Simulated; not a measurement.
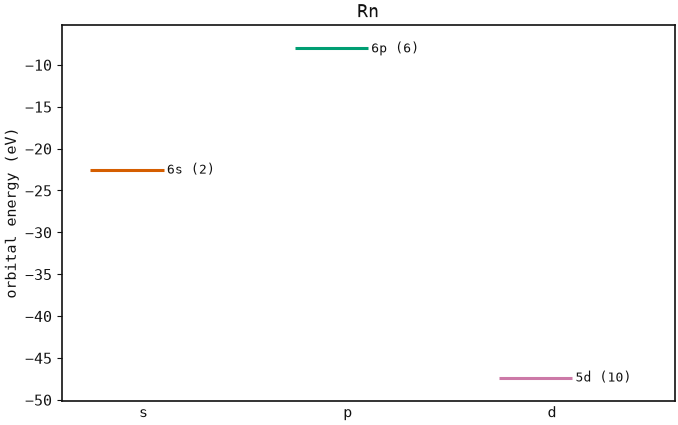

Figure 1. The outer levels are drawn (occupations in brackets). The highest occupied level is 6p at −8.05 eV. From the top down the occupied levels run 6p (−8.05 eV), 6s (−22.5 eV), 5d (−47.4 eV).

**Rn: atomic calculation**

The neutral radon atom in the configuration [Xe] 4f14 5d10 6s2 6p6. Computed at this level: scalar-relativistic Kohn-Sham, r2SCAN, spin-polarised, spherical densities, finite nucleus (the in-house radial solver).

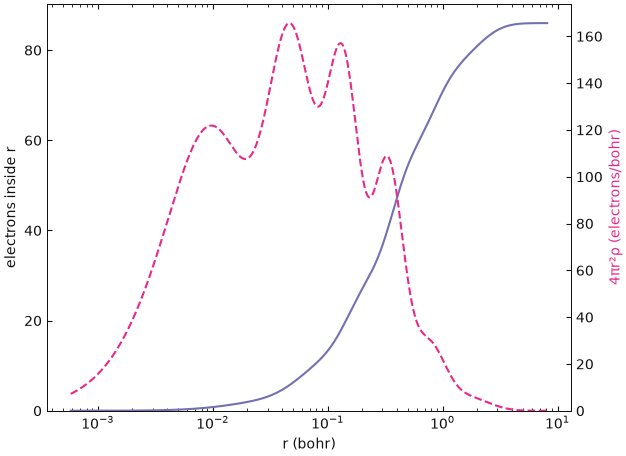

Figure 2. The number of electrons inside radius r (solid) and the radial density 4πr²ρ (dashed). The count levels off at 86 electrons. Half of them lie within 0.358 bohr, 90 % within 1.48 bohr and 99 % within 3.44 bohr. The radial density has minima at 0.0192, 0.0824 and 0.231 bohr, where the count stands at 1.9, 10.9 and 30.0; these part the shells that the density resolves.

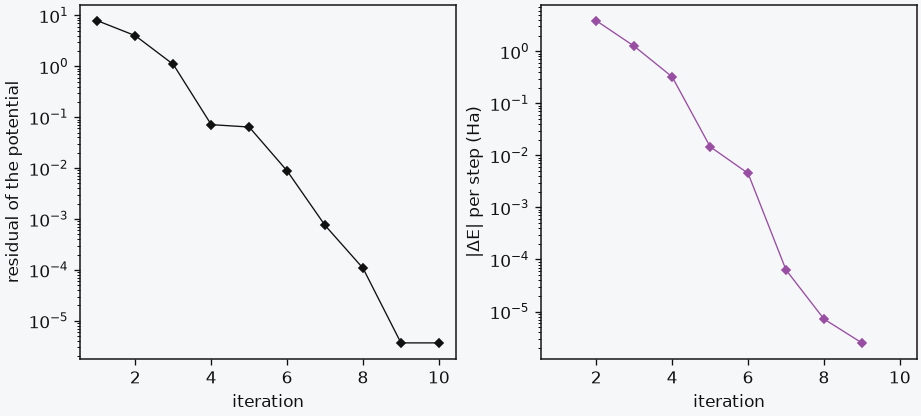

Figure 3. Convergence: residual of the potential and change of the energy from step to step (the smallest changes aren't drawn) against the iteration. The residual falls almost steadily, with no more than small rises or pauses. It goes from 7.9 to 3.7×10⁻⁶ in 10 steps.

These pictures come from the run below.

Input file:
```
Z 86
configuration [Rn]
relativity scalar-relativistic
functional r2scan,r2scan
spin polarised
nucleus finite rms 5.6915 fm
c 137.035999084
max_iterations 56
```

Energies in input and log are in hartree, lengths in bohr (the nuclear radius in fm).

Launched within a batch (the task file carries these settings):
```bash
python <driver script> task.json out
```

Log:
```
1s      1   1.0000       -3626.01623521
2s      1   1.0000        -661.51423423
2p      1   3.0000        -561.01127989
3s      1   1.0000        -162.71989308
3p      1   3.0000        -134.18701015
3d      1   5.0000        -106.74544973
4s      1   1.0000         -39.07836880
4p      1   3.0000         -29.69896385
4d      1   5.0000         -19.32820929
4f      1   7.0000          -8.04572788
5s      1   1.0000          -7.53582955
5p      1   3.0000          -4.80233534
5d      1   5.0000          -1.74008860
6s      1   1.0000          -0.82766954
6p      1   3.0000          -0.29570369
1s      2   1.0000       -3626.01623521
2s      2   1.0000        -661.51423423
2p      2   3.0000        -561.01127989
3s      2   1.0000        -162.71989308
3p      2   3.0000        -134.18701015
3d      2   5.0000        -106.74544973
4s      2   1.0000         -39.07836880
4p      2   3.0000         -29.69896385
4d      2   5.0000         -19.32820929
4f      2   7.0000          -8.04572788
5s      2   1.0000          -7.53582955
5p      2   3.0000          -4.80233534
5d      2   5.0000          -1.74008860
6s      2   1.0000          -0.82766954
6p      2   3.0000          -0.29570369
Etot -23550.210406708502
Ekin 26987.39984913066
Encl -59069.39698161771
Eh 8951.885443339539
Exc -420.0987175609877
err 3.6810962562979843e-06
it 10
```

Orbitals:

```
orbital  occupation  energy (eV)  ⟨r⟩ (bohr)  outer maximum (bohr)
  1s up           1     −98668.9     0.01504               0.00913
1s down           1     −98668.9     0.01504               0.00913
  2s up           1     −18000.7     0.06324                0.0534
2s down           1     −18000.7     0.06324                0.0534
  2p up           3     −15265.9     0.05800                0.0449
2p down           3     −15265.9     0.05800                0.0449
3s down           1      −4427.8      0.1630                 0.151
  3s up           1      −4427.8      0.1630                 0.151
3p down           3      −3651.4      0.1659                 0.152
  3p up           3      −3651.4      0.1659                 0.152
3d down           5      −2904.7      0.1506                 0.124
  3d up           5      −2904.7      0.1506                 0.124
  4s up           1      −1063.4      0.3565                 0.337
4s down           1      −1063.4      0.3565                 0.337
  4p up           3     −808.150      0.3813                 0.357
4p down           3     −808.150      0.3813                 0.357
  4d up           5     −525.947      0.3986                 0.362
4d down           5     −525.947      0.3986                 0.362
4f down           7     −218.935      0.4073                 0.322
  4f up           7     −218.935      0.4073                 0.322
  5s up           1     −205.060      0.7712                 0.721
5s down           1     −205.060      0.7712                 0.721
  5p up           3     −130.678      0.8716                 0.801
5p down           3     −130.678      0.8716                 0.801
  5d up           5      −47.350       1.077                 0.934
5d down           5      −47.350       1.077                 0.934
6s down           1      −22.522       1.880                  1.66
  6s up           1      −22.522       1.880                  1.66
6p down           3       −8.047       2.466                  2.06
  6p up           3       −8.047       2.466                  2.06
```

Summary:

| quantity | value |
| --- | --- |
| outcome | converged |
| total energy | −23550.2104 hartree |
| kinetic energy | 26987.3998 hartree |
| electron–nucleus energy | −59069.3970 hartree |
| Hartree energy | 8951.8854 hartree |
| exchange–correlation energy | −420.098718 hartree |
| radius at density 0.001 e/bohr³ | 4.55 bohr |
| SCF iterations | 10 |
| hardware | 1 thread of Intel Xeon, 149 GiB of memory available, shared host |

Time and hardware: the run behind this took 0.27 s (wall time) on one thread of Intel Xeon Platinum 8488C. The machine was shared with other jobs, which can slow a run.
